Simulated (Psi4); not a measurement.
**BH2I (SMILES [H]B([H])I) at 4 levels**

Wanted: a comparison of 4 runs (HF/def2-SVP, CAM-B3LYP/3-21G, PBE0/3-21G, B2PLYP/def2-SVPD) of BH2I. 

Program for the calculation: Psi4 1.11.

5 further runs of the same task are left out: 4 that didn't finish, 1 set aside as unsound or not needed.

## Step 1: The structure to begin with

BH2I has 4 atoms, charge 0, and is taken as a singlet. As SMILES, `[H]B([H])I`. The coordinates come from a GFN2-xTB relaxation.

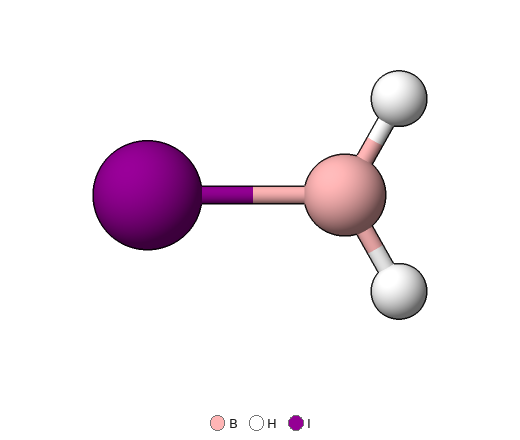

The structure, seen from a chosen angle (boron pink, hydrogen white, iodine purple).

## Step 2: A single-point energy at HF/def2-SVP (core potential) (run 1)

Input file bh2i.json:

```json
{
  "schema_name": "qcschema_input",
  "schema_version": 1,
  "molecule": {
    "schema_name": "qcschema_molecule",
    "schema_version": 2,
    "symbols": ["B", "H", "H", "I"],
    "geometry": [0.22727736, 0.37870112, 0.01740438, 2.4294697, 0.31101113, 0.0766095, -0.86330248, 2.29393854, 0.0145131, -1.79342568, -2.98365078, -0.10854587],
    "molecular_charge": 0,
    "molecular_multiplicity": 1,
    "fix_symmetry": "c1",
    "fix_com": true,
    "fix_orientation": true
  },
  "driver": "energy",
  "model": {
    "method": "hf",
    "basis": "def2-SVP"
  },
  "keywords": {
    "puream": true,
    "e_convergence": 1e-09,
    "d_convergence": 1e-08,
    "scf_type": "pk",
    "scf_properties": ["MULLIKEN_CHARGES", "DIPOLE", "MAYER_INDICES"]
  }
}
```

Run with:

```
psi4 --qcschema bh2i.json -n 1 --memory 1600MB
```

stdout:

```text
[...]
    !!!  WARNING: ECP capability is in beta. Please check occupations closely.  !!!
[...]
  Running in c1 symmetry.
[...]
  Nuclear repulsion =   45.974300172480270
[...]
  Multiplicity = 1
[...]
  Nalpha       = 16
  Nbeta        = 16
[...]
    Number of basis functions: 50
[...]
   @RHF iter   1:  -322.40230002714122   -3.80571e+00   6.40516e-03 ADIIS/DIIS
[...]
   @RHF iter  11:  -322.48306832093760   -1.30740e-12   2.56175e-09 DIIS
[...]
    Orbital Energies [Eh]
    ---------------------
    Doubly Occupied:
       1A     -7.736665     2A     -7.669462     3A     -5.590233
       4A     -5.584124     5A     -5.581231     6A     -2.286191
       7A     -2.283312     8A     -2.280346     9A     -2.274247
      10A     -2.274014    11A     -0.921380    12A     -0.689418
      13A     -0.547429    14A     -0.467400    15A     -0.391201
      16A     -0.368216
[...]
  @RHF Final Energy:  -322.48306832093760
   => Energetics <=
    Nuclear Repulsion Energy =             45.9743001724802696
    One-Electron Energy =                -643.0249980897674504
    Two-Electron Energy =                 274.5676295963495477
    Total Energy =                       -322.4830683209376048
[...]
 Multipole Moments:
 ------------------------------------------------------------------------------------
     Multipole            Electronic (a.u.)      Nuclear  (a.u.)        Total (a.u.)
 ------------------------------------------------------------------------------------
 L = 1.  Multiply by 2.5417464519 to convert [e a0] to [Debye]
 Dipole X            :         42.3088182          -42.1330880            0.1757302
 Dipole Y            :         70.3853459          -70.0928142            0.2925317
 Dipole Z            :          2.5479530           -2.5355022            0.0124508
 Magnitude           :                                                    0.3414834
[...]
  Mulliken Charges: (a.u.)
   Center  Symbol    Alpha    Beta     Spin     Total
       1     B     2.37916  2.37916  0.00000  0.24168
       2     H     0.52142  0.52142  0.00000 -0.04283
       3     H     0.52140  0.52140  0.00000 -0.04280
       4     I    12.57802 12.57802  0.00000 -0.15605
   Total alpha = 16.00000, Total beta = 16.00000, Total charge = -0.00000
  Mayer Bond Indices:
[...]
```

The result, in JSON:

```text
{
 "driver": "energy",
 "model": {
  "method": "hf",
  "basis": "def2-SVP"
 },
 "success": true,
 "return_result": -322.4830683209376,
 "properties": {
  "calcinfo_nbasis": 50,
  "calcinfo_nmo": 50,
  "calcinfo_nalpha": 16,
  "calcinfo_nbeta": 16,
  "calcinfo_natom": 4,
  "nuclear_repulsion_energy": 45.97430017248027,
  "return_energy": -322.4830683209376,
  "scf_one_electron_energy": -643.0249980897675,
  "scf_two_electron_energy": 274.56762959634955,
  "scf_dipole_moment": [0.17573019910732057, 0.29253166334525815, 0.012450770160675084],
  "scf_total_energy": -322.4830683209376,
  "scf_iterations": 11
 }
}
```

Run time: 5.1 s. Hardware: 1 thread of Intel Xeon Platinum 8259CL at 2.50GHz (Skylake/Cascade Lake), shared host; peak memory 0.2 GiB.

## Step 3: Energy and forces at CAM-B3LYP/3-21G (run 2)

Input file bh2i.py:

```python
import psi4

psi4.set_memory('1600 MB')
psi4.set_num_threads(1)
psi4.set_output_file('output.dat', False)

geom = psi4.geometry("""
0 1
B      0.120270     0.200400     0.009210
H      1.285620     0.164580     0.040540
H     -0.456840     1.213900     0.007680
I     -0.949040    -1.578880    -0.057440
symmetry c1
no_reorient
no_com
""")

options = {'basis': '3-21G', 'puream': True, 'e_convergence': 1e-09, 'd_convergence': 1e-08, 'scf_type': 'pk', 'dft_radial_points': 99, 'dft_spherical_points': 590}
psi4.set_options(options)

energy_value, wavefunction = psi4.gradient("cam-b3lyp", molecule=geom, return_wfn=True)
psi4.oeprop(wavefunction, "QUADRUPOLE", "DIPOLE", "WIBERG_LOWDIN_INDICES")
print('gradient / Eh bohr^-1')
print(energy_value.np.round(6))
print(f'energy = {wavefunction.energy():.10f} Eh')
for k, v in sorted(psi4.core.scalar_variables().items()):
    print(f'{k:45s} {v:18.10f}')
```

Run with:

```
python bh2i.py
```

output.dat, cut to the lines that bear on the results:

```text
[...]
  Running in c1 symmetry.
[...]
  Nuclear repulsion =   92.092505382564937
[...]
  Multiplicity = 1
[...]
  Nalpha       = 30
  Nbeta        = 30
[...]
    Number of basis functions: 44
[...]
   @RKS iter   1: -6916.09310865104453   -1.30869e+00   4.80512e-03 ADIIS/DIIS
[...]
   @RKS iter   9: -6916.12109165763013    0.00000e+00   2.29832e-09 DIIS
[...]
  @RKS Final Energy: -6916.12109165763013
   => Energetics <=
    Nuclear Repulsion Energy =             92.0925053825649371
    One-Electron Energy =               -9695.2009002803424664
    Two-Electron Energy =                2829.7029928961364931
    DFT Exchange-Correlation Energy =    -142.7156896559893937
    Empirical Dispersion Energy =           0.0000000000000000
    VV10 Nonlocal Energy =                  0.0000000000000000
    Total Energy =                      -6916.1210916576301315
[...]
  -Total Gradient:
     Atom            X                  Y                   Z
    ------   -----------------  -----------------  -----------------
       1       -0.007461944981    -0.012319140366    -0.000064107022
       2       -0.010382744337     0.002406728153    -0.000421889721
       3        0.007026691517    -0.008045562595    -0.000092958242
       4        0.010815774392     0.017954270743     0.000578720271
[...]
 Multipole Moments:
 ------------------------------------------------------------------------------------
     Multipole            Electronic (a.u.)      Nuclear  (a.u.)        Total (a.u.)
 ------------------------------------------------------------------------------------
 L = 1.  Multiply by 2.5417464519 to convert [e a0] to [Debye]
 Dipole X            :         92.4288820          -92.3490071            0.0798749
 Dipole Y            :        153.7680326         -153.6350364            0.1329963
 Dipole Z            :          5.5808366           -5.5747866            0.0060500
 Magnitude           :                                                    0.1552566
 L = 2.  Multiply by 1.3450342976 to convert [e a0^2] to [Debye ang]
 Quadrupole XX       :       -204.6222760          177.3738001          -27.2484759
 Quadrupole XY       :       -282.4694550          282.8062453            0.3367902
[...]
```

Standard output:

```text
gradient / Eh bohr^-1
[[-7.4620e-03 -1.2319e-02 -6.4000e-05]
 [-1.0383e-02  2.4070e-03 -4.2200e-04]
 [ 7.0270e-03 -8.0460e-03 -9.3000e-05]
 [ 1.0816e-02  1.7954e-02  5.7900e-04]]
energy = -6916.1210916576 Eh
CURRENT ENERGY                                  -6916.1210916576
CURRENT REFERENCE ENERGY                        -6916.1210916576
DD SOLVATION ENERGY                                 0.0000000000
DFT FUNCTIONAL TOTAL ENERGY                     -6916.1210916576
DFT TOTAL ENERGY                                -6916.1210916576
DFT VV10 ENERGY                                     0.0000000000
DFT XC ENERGY                                    -142.7156896560
GRID ELECTRONS ALPHA                               30.0000002088
GRID ELECTRONS BETA                                30.0000002088
GRID ELECTRONS TOTAL                               60.0000004176
NUCLEAR REPULSION ENERGY                           92.0925053826
ONE-ELECTRON ENERGY                             -9695.2009002803
PCM POLARIZATION ENERGY                             0.0000000000
PE ENERGY                                           0.0000000000
SCF ITERATION ENERGY                            -6916.1210916576
SCF ITERATIONS                                      9.0000000000
SCF TOTAL ENERGY                                -6916.1210916576
TWO-ELECTRON ENERGY                              2829.7029928961
XC GRID RADIAL POINTS                              99.0000000000
XC GRID SPHERICAL POINTS                          590.0000000000
XC GRID TOTAL POINTS                           216867.0000000000
```

Run time: 16 s. Hardware: 1 thread of Intel Xeon Platinum 8259CL at 2.50GHz (Skylake/Cascade Lake), shared host; peak memory 0.41 GiB.

## Step 4: The energy at PBE0/3-21G (run 3)

Input file job.json:

```json
{
  "schema_name": "qcschema_input",
  "schema_version": 1,
  "molecule": {
    "schema_name": "qcschema_molecule",
    "schema_version": 2,
    "symbols": ["B", "H", "H", "I"],
    "geometry": [0.22727736, 0.37870112, 0.01740438, 2.4294697, 0.31101113, 0.0766095, -0.86330248, 2.29393854, 0.0145131, -1.79342568, -2.98365078, -0.10854587],
    "molecular_charge": 0,
    "molecular_multiplicity": 1,
    "fix_symmetry": "c1",
    "fix_com": true,
    "fix_orientation": true
  },
  "driver": "energy",
  "model": {
    "method": "pbe0",
    "basis": "3-21G"
  },
  "keywords": {
    "reference": "rks",
    "puream": true,
    "e_convergence": 1e-09,
    "d_convergence": 1e-08,
    "scf_type": "pk",
    "dft_radial_points": 99,
    "dft_spherical_points": 590
  }
}
```

Run with:

```
psi4 --qcschema job.json -n 1 --memory 1600MB
```

stdout:

```text
[...]
  Running in c1 symmetry.
[...]
  Nuclear repulsion =   92.092505447506440
[...]
  Multiplicity = 1
[...]
  Nalpha       = 30
  Nbeta        = 30
[...]
    Number of basis functions: 44
[...]
   @RKS iter   1: -6915.41446720855129   -1.22397e+00   5.29376e-03 DIIS/ADIIS
[...]
   @RKS iter   9: -6915.45195576828701   -9.09495e-13   8.90195e-10 DIIS
[...]
    Orbital Energies [Eh]
    ---------------------
    Doubly Occupied:
       1A   -1159.399680     2A   -175.813068     3A   -164.533852
       4A   -164.532928     5A   -164.532351     6A    -35.870581
       7A    -31.011981     8A    -31.009649     9A    -31.007832
      10A    -22.905907    11A    -22.905165    12A    -22.904076
      13A    -22.902207    14A    -22.902056    15A     -6.797415
      16A     -6.441573    17A     -4.734193    18A     -4.726875
      19A     -4.721788    20A     -2.090503    21A     -2.088059
      22A     -2.083811    23A     -2.077330    24A     -2.076864
      25A     -0.707985    26A     -0.521878    27A     -0.405556
      28A     -0.364498    29A     -0.308553    30A     -0.274601
[...]
  @RKS Final Energy: -6915.45195576828701
   => Energetics <=
    Nuclear Repulsion Energy =             92.0925054475064400
    One-Electron Energy =               -9695.1634498656458163
    Two-Electron Energy =                2823.8732874269817330
    DFT Exchange-Correlation Energy =    -136.2542987771290939
    Empirical Dispersion Energy =           0.0000000000000000
    VV10 Nonlocal Energy =                  0.0000000000000000
    Total Energy =                      -6915.4519557682870072
[...]
 Multipole Moments:
 ------------------------------------------------------------------------------------
     Multipole            Electronic (a.u.)      Nuclear  (a.u.)        Total (a.u.)
 ------------------------------------------------------------------------------------
 L = 1.  Multiply by 2.5417464519 to convert [e a0] to [Debye]
 Dipole X            :         92.4037329          -92.3490070            0.0547258
 Dipole Y            :        153.7261662         -153.6350361            0.0911302
 Dipole Z            :          5.5791447           -5.5747866            0.0043581
 Magnitude           :                                                    0.1063890
[...]
```

The result, in JSON:

```text
{
 "driver": "energy",
 "model": {
  "method": "pbe0",
  "basis": "3-21G"
 },
 "success": true,
 "return_result": -6915.451955768287,
 "properties": {
  "calcinfo_nbasis": 44,
  "calcinfo_nmo": 44,
  "calcinfo_nalpha": 30,
  "calcinfo_nbeta": 30,
  "calcinfo_natom": 4,
  "nuclear_repulsion_energy": 92.09250544750644,
  "return_energy": -6915.451955768287,
  "scf_one_electron_energy": -9695.163449865646,
  "scf_two_electron_energy": 2823.8732874269817,
  "scf_xc_energy": -136.2542987771291,
  "scf_dipole_moment": [0.05472584083037191, 0.09113016970184162, 0.004358126221994496],
  "scf_total_energy": -6915.451955768287,
  "scf_iterations": 9
 }
}
```

Wall time 10 s (1 thread of Intel Xeon Platinum 8259CL at 2.50GHz (Skylake/Cascade Lake), shared host); peak memory 0.41 GiB.

## Step 5: A single-point energy at B2PLYP/def2-SVPD (core potential, density fitting for correlation) (run 4)

Input file job.in:

```
memory 1600 MB

molecule mol {
  0 1
  B
  H 1 1.166321
  H 1 1.166294 2 121.40846
  I 1 2.076946 3 119.31746 2 -179.60626
  units angstrom
  symmetry c1
  no_reorient
  no_com
}

set basis def2-SVPD
set puream true
set e_convergence 1e-09
set d_convergence 1e-08
set scf_type pk
set dft_radial_points 99
set dft_spherical_points 590
set num_frozen_docc 5

e, wfn = energy("b2plyp", return_wfn=True)
print_variables()
```

Run with:

```
psi4 job.in job.out -n 1
```

job.out:

```text
[...]
    !!!  WARNING: ECP capability is in beta. Please check occupations closely.  !!!
[...]
  Running in c1 symmetry.
[...]
  Nuclear repulsion =   45.974293777789590
[...]
  Multiplicity = 1
[...]
  Nalpha       = 16
  Nbeta        = 16
[...]
    Number of basis functions: 71
[...]
   @RKS iter   1:  -323.04700881341068   -2.38095e+00   9.93634e-03 DIIS/ADIIS
[...]
   @RKS iter  10:  -323.34284508094419   -6.36646e-12   7.37919e-09 DIIS
[...]
    Orbital Energies [Eh]
    ---------------------
    Doubly Occupied:
       1A     -7.222221     2A     -7.173318     3A     -5.174752
       4A     -5.168714     5A     -5.164858     6A     -2.078068
       7A     -2.075742     8A     -2.072262     9A     -2.066665
      10A     -2.066323    11A     -0.807111    12A     -0.586241
      13A     -0.457486    14A     -0.404531    15A     -0.338225
      16A     -0.311170
[...]
  @RKS Final Energy:  -323.34284508094419
   => Energetics <=
    Nuclear Repulsion Energy =             45.9742937777895904
    One-Electron Energy =                -643.1256418836044304
    Two-Electron Energy =                 286.7856127836669202
    DFT Exchange-Correlation Energy =     -12.9771097587962778
    Empirical Dispersion Energy =           0.0000000000000000
    VV10 Nonlocal Energy =                  0.0000000000000000
    Total Energy =                       -323.3428450809441870
[...]
 Multipole Moments:
 ------------------------------------------------------------------------------------
     Multipole            Electronic (a.u.)      Nuclear  (a.u.)        Total (a.u.)
 ------------------------------------------------------------------------------------
 L = 1.  Multiply by 2.5417464519 to convert [e a0] to [Debye]
 Dipole X            :          0.0922959           -0.0945710           -0.0022750
 Dipole Y            :        -15.0388412           15.2149516            0.1761104
 Dipole Z            :         -8.4310709            8.5297614            0.0986905
 Magnitude           :                                                    0.2018907
[...]
```

Wall time 12 s (1 thread of Intel Xeon Platinum 8259CL at 2.50GHz (Skylake/Cascade Lake), shared host); peak memory 0.7 GiB.

## Step 6: The series

| run | level | task | core potential | energy (Eh) | dipole moment (D) | HOMO energy (eV) | LUMO energy (eV) | wall time |
| --- | --- | --- | --- | --- | --- | --- | --- | --- |
| 1 | HF/def2-SVP (core potential) | energy | def2 | -322.483068 | 0.87 | -10.02 | 1.46 | 5.1 s |
| 2 | CAM-B3LYP/3-21G | gradient | none | -6916.121092 | 0.39 | -8.64 | -0.85 | 16 s |
| 3 | PBE0/3-21G | energy | none | -6915.451956 | 0.27 | -7.47 | -2.08 | 10 s |
| 4 | B2PLYP/def2-SVPD (core potential, density fitting for correlation) | energy | def2 | -323.414974 | – | -8.47 | -0.84 | 12 s |

## Step 7: What came out

| quantity | value |
| --- | --- |
| run 4: total energy | -323.41497 Eh |
| run 4: HOMO energy (SCF part's orbitals) | -8.47 eV |
| run 4: LUMO energy (SCF part's orbitals) | -0.84 eV |
| run 4: HOMO–LUMO gap (SCF part's orbitals) | 7.63 eV |

In words: Over runs 1, 2, 3 the dipole moment (its size) runs from 0.27 D (PBE0/3-21G) to 0.87 D (HF/def2-SVP). The two ends differ in method and basis and core potential. The HOMO–LUMO gap runs from 5.39 eV (PBE0/3-21G) to 11.48 eV (HF/def2-SVP). Totals of different functionals can't be ranked against each other. Some runs of one species differ in core potentials or relativity; totals across that change don't compare. In runs 2, 3 relativity is left out where basis or elements ask for it. All runs together took 43 s, the longest 16 s.
